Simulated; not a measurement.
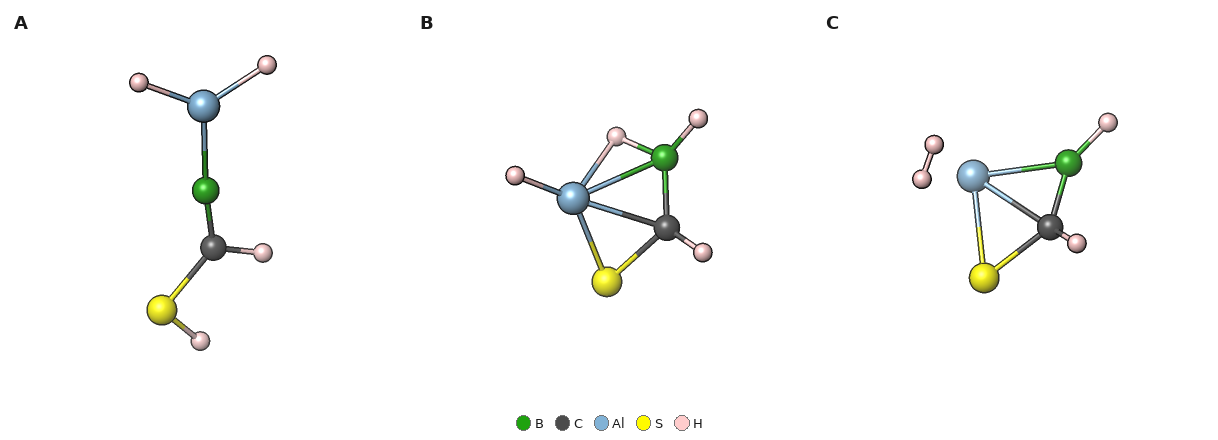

3 stationary structures of one formula. Geometries: PBE-D4/def2-SVP. Electronic energies: PBE-D4/def2-SVP, without zero-point energy. No frequency run is at hand to confirm each as a minimum. Each is one conformer, not always the lowest.

### Which structure is the most stable?

B is lowest (C1); C lies 2.017 eV above it (C1), A lies 2.562 eV above it.

Timing: 3 timed runs behind this (inputs of 8 atoms) took 11 to 48 s of wall time each, on 2 threads of Arm Neoverse V2. The hosts were shared, so the times are rough. The program was a development build.
